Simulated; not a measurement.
# Bands of honeycomb AlN monolayer along high-symmetry lines in an electric field

Honeycomb AlN monolayer, a = 3.122 Å in the plane. Computed with PBE (a plane-wave cutoff of 420 eV and 18 × 18 × 1 k-points). The field stands at right angles to the layer. Each panel has its zero at its own valence-band top.

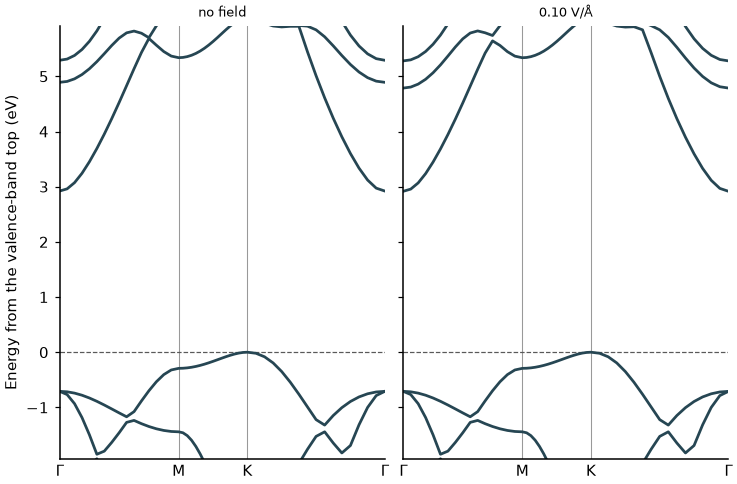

| field | gap on the path (eV) | smallest vertical gap (eV) | valence top | conduction bottom |
| --- | --- | --- | --- | --- |
| no field | 2.92 | 3.63 | K | Γ |
| 0.10 V/Å | 2.92 | 3.63 | K | Γ |

The gap on this path changes by less than 0.01 eV. Gaps from PBE tend to fall short of measured ones, often by a third or more.

What the underlying runs cost (PBE-D3(BJ), AlN, 2 atoms, k-mesh 18×18×1, cutoff 420 eV), all on 2 threads of AMD EPYC 9R14 (Zen 4), shared host:

| run | wall time |
| --- | --- |
| SCF, bands and DOS | 2.3 s |
| SCF and bands | 2.5 s |
